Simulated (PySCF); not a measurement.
## Run report: GaF, excited-state calculation

The run: excited-state calculation of GaF (Gallium monofluoride). Method and program: TDDFT CAM-B3LYP/def2-SVPD, vertical, IEF-PCM chloroform (non-equilibrium linear response), core orbitals frozen in the response (PySCF 2.14.0).

The geometry comes from this level: PBE0-D3(BJ)/def2-SVP. It belongs to a series of runs on one base structure; here: solvent chloroform.

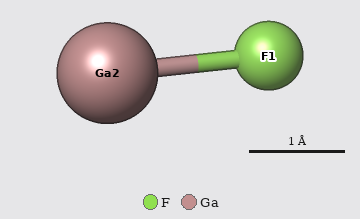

Fig. 1: The input geometry (ball-and-stick view, seen at a tilt; atoms are numbered from 1 in the order of the input). Sticks mark near contacts. Bond lengths as drawn: F–Ga 1.78 Å.

## Key numbers

| quantity | value |
| --- | --- |
| outcome | converged |
| total energy | −2024.541197 hartree |
| HOMO | −8.99 eV |
| LUMO | −0.15 eV |
| dipole moment | 2.82 D |
| mean polarisability | 39.84 a.u. |
| lowest excitation | 5.72 eV |
| hardware | 1 CPU thread, shared host |
| wall time | 2.6 s |
| peak memory | 0.29 GiB |

## Notes

Spin–orbit coupling is left out, which matters for the heavy atoms.

## Input
```
{"job": {"kind": "uv", "xc": "CAM-B3LYP", "basis": "def2-SVPD", "solvent": "chloroform", "nstates": 6, "ntriplets": 0}, "charge": 0, "multiplicity": 1}
F     -0.807342    -0.345958     0.117561
Ga     0.824843     0.317159    -0.129691
```

The first line tells a small driver script what to run in PySCF; the rest is the geometry in Å.

Launched with:
```bash
OMP_NUM_THREADS=1 python <driver script> task.json out
```

## Log
```
coarse grid: 12720 points
cycle   1  E = -2024.4543759494  dE = -5.991e-01  |g| = 7.139e-01  |ddm| = 1.111e+00
cycle   2  E = -2024.3070811664  dE =  1.473e-01  |g| = 1.226e+00  |ddm| = 1.174e+00
cycle   3  E = -2024.5404829325  dE = -2.334e-01  |g| = 7.884e-02  |ddm| = 6.460e-01
cycle   4  E = -2024.5411100576  dE = -6.271e-04  |g| = 3.111e-02  |ddm| = 7.387e-02
cycle   5  E = -2024.5412409853  dE = -1.309e-04  |g| = 2.166e-03  |ddm| = 2.281e-02
cycle   6  E = -2024.5412443466  dE = -3.361e-06  |g| = 5.784e-04  |ddm| = 9.104e-03
final grid: 24896 points
cycle   7  E = -2024.5411972264  dE = -1.568e-07  |g| = 6.178e-04  |ddm| = 2.351e-03
cycle   8  E = -2024.5411971776  dE =  4.881e-08  |g| = 8.943e-04  |ddm| = 1.000e-03
cycle   9  E = -2024.5411973015  dE = -1.238e-07  |g| = 2.955e-05  |ddm| = 4.738e-04
cycle  10  E = -2024.5411973026  dE = -1.158e-09  |g| = 1.218e-05  |ddm| = 2.142e-04
cycle  11  E = -2024.5411973027  dE = -6.821e-11  |g| = 5.607e-06  |ddm| = 4.743e-05
```

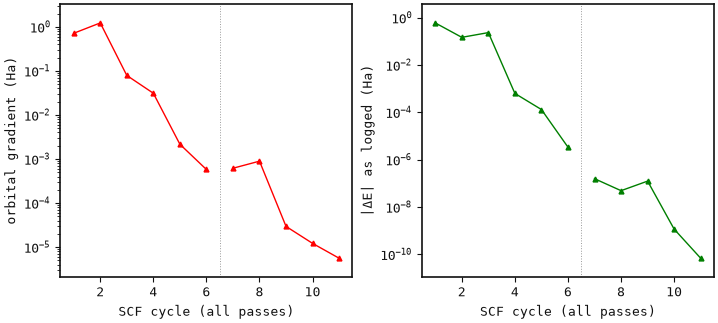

Fig. 2: Convergence of the self-consistent field: orbital gradient and size of the energy change against the SCF cycle. The dotted line marks the change from a coarse to the final integration grid. The first 6 cycles use a coarse grid, the final grid takes over at cycle 7, and the field converges after 11 cycles in all.

```
converged SCF energy = -2024.5411973027

Static polarisability (au): isotropic 39.841, principal 39.452 39.460 40.610

Singlet excitations
state   eV       nm        f      main configurations
  1   5.7219    216.7   0.33128   H->L+1 0.96
  2   5.7220    216.7   0.33124   H->L 0.96
  3   7.3759    168.1   0.55550   H->L+3 0.84, H->L+2 0.13
  4   7.7951    159.1   0.02431   H->L+2 0.87, H->L+3 0.13
  5   8.3667    148.2   0.00000   H-1->L+1 0.47, H-2->L 0.47
  6   8.4445    146.8   0.00000   H-2->L 0.47, H-1->L+1 0.47
```

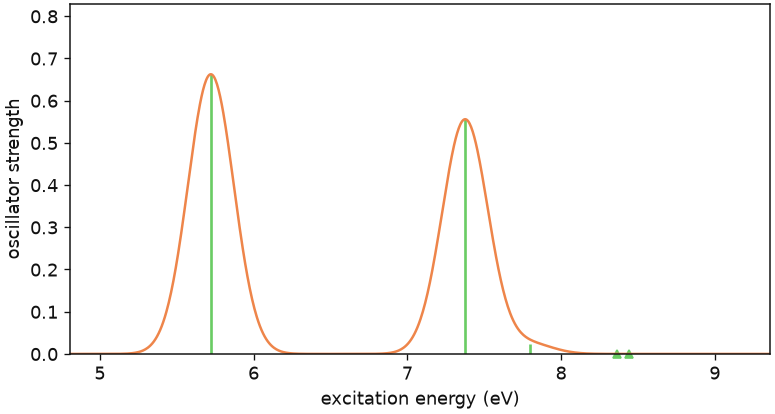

Fig. 3: Computed excitations as sticks (degenerate states added up, dark ones marked on the axis), with a Gaussian envelope of 0.35 eV full width at half maximum, scaled to the tallest. Of the 6 states the lowest lies at 5.72 eV (f = 0.331); the strongest line is at 5.72 eV, or 217 nm (f = 0.663, summed over 2 states that lie within 0.004 eV).

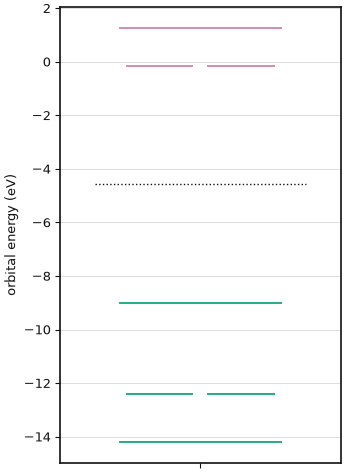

Fig. 4: Orbital energies near the frontier; the dotted line parts filled from empty levels, and levels within 0.02 eV of each other stand side by side. Highest filled −8.99 eV, lowest empty −0.14 eV, 8.85 eV apart.

Hardware used: one thread of AMD EPYC. The machine was shared with other jobs.
